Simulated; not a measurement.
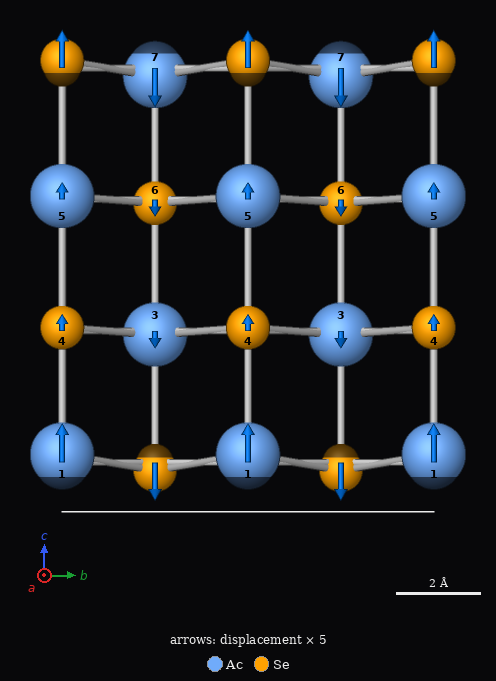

This is a relaxation of a slab of composition AcSe (cut from the Fm-3m phase). The starting structure is drawn faded, the final one solid; blue arrows show the displacements, magnified 5 times.

Style: ball-and-stick. Shown: the 1 × 2 repeat of the cell, outlined in the plane, without the vacuum, along the a axis.

The slab is the (1 0 0) face of AcSe.

Computed with an electronic-structure code, DFT PBE, scalar-relativistic, plane waves, PAW.

The input:
```yaml
crystal:
  lattice:
    - [4.4656059352, 0.0, 0.0]
    - [0.0, 4.4656059352, 0.0]
    - [0.0, 0.0, 24.4729807167]
  atoms:
    - { symbol: Ac, position: [0.0, 0.0, 0.3064604221] }
    - { symbol: Se, position: [0.5, 0.5, 0.3064604221] }
    - { symbol: Ac, position: [0.5, 0.5, 0.4354868074] }
    - { symbol: Se, position: [0.0, 0.0, 0.4354868074] }
    - { symbol: Ac, position: [0.0, 0.0, 0.5645131926] }
    - { symbol: Se, position: [0.5, 0.5, 0.5645131926] }
    - { symbol: Ac, position: [0.5, 0.5, 0.6935395779] }
    - { symbol: Se, position: [0.0, 0.0, 0.6935395779] }
basis:
  ecutwfc: 600
  ecutrho_ratio: 5
kpoints:
  mp_grid: { grid: [8, 8, 1] }
hamiltonian:
  xc: pbe
scf:
  occupations: { method: gaussian, width: 0.1 }
output:
  forces: true
  eigenvalues: true
  write_density: true
  write_potential: true
  elf: true
  volumetric_format: npy
relax:
  adjacent_minimum: "off"
  f_tol: 0.02
  max_steps: 60
efield:
  axis: 3
  dipole_correction: true
  ramp_width: 0.04
```

Launched with:
```bash
dft run input.yaml --threads 2 --pin off --max-ram 5632MiB --backend cpu --events-out ev --progress --plain --runs-dir out
```

### Describe the change and its energy.

The energy falls by 0.234 eV per cell of the calculation in 4 geometry steps. Largest force component: 0.78 eV/Å at the start, 0.016 eV/Å at the end. The largest moves relative to the structure's centre, 0.19 Å, are those of Ac1 and Ac7. Ac7 goes along the normal (−c). Largest moves by element: Ac 0.19 Å, Se 0.19 Å. The cell doesn't change. Among the contacts that change: Ac1–Se4 3.158 → 3.051 Å, Ac5–Se8 3.158 → 3.258 Å, Ac1–Se2 3.158 → 3.180 Å, Ac3–Se4 3.158 → 3.162 Å. Bond angles that change, for instance: Se2–Ac1–Se2 180.0° → 166.5°, Ac1–Se2–Ac1 180.0° → 166.5°, Se2–Ac1–Se4 90.0° → 96.8°. Cost: 7.9 min on 2 threads of Arm Neoverse V1, on a shared host, peak memory 2.2 GiB.
